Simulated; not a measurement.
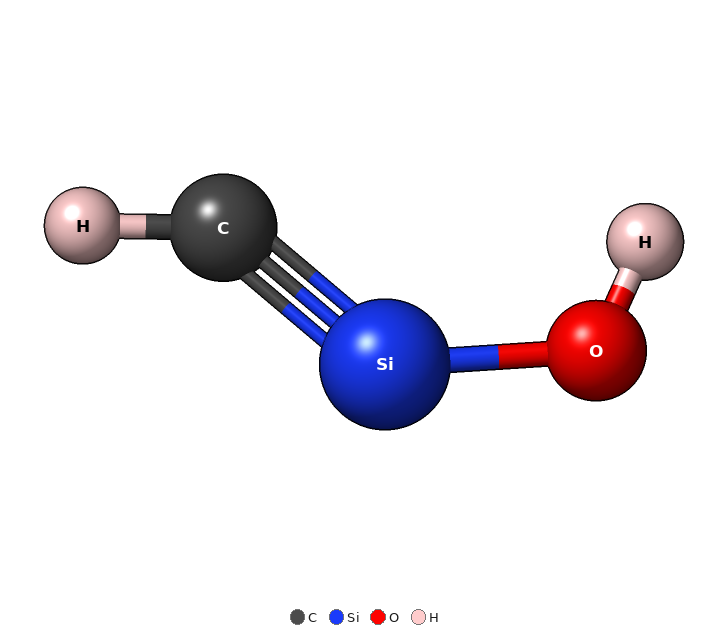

Simulated data, not a measurement (program: the program).

The picture shows a molecular structure as a ball-and-stick model. Multiple sticks mark multiple bonds (one Kekulé form).

### Give the formula.

CH₂OSi, 5 atoms: 1 carbon, 2 hydrogen, 1 oxygen and 1 silicon.

### Name functional groups in it.

Among them: Si–O bond.

### How many atoms are distinct by symmetry?

5: 1 C, 1 Si, 1 O, 1 H, 1 H.

Run time: the PBE0-D4/def2-TZVP relaxation behind this (5 atoms in its input) took 19 s of wall time on 2 threads of Arm Neoverse V2. The host was shared, so the time is rough. The program was a development build.
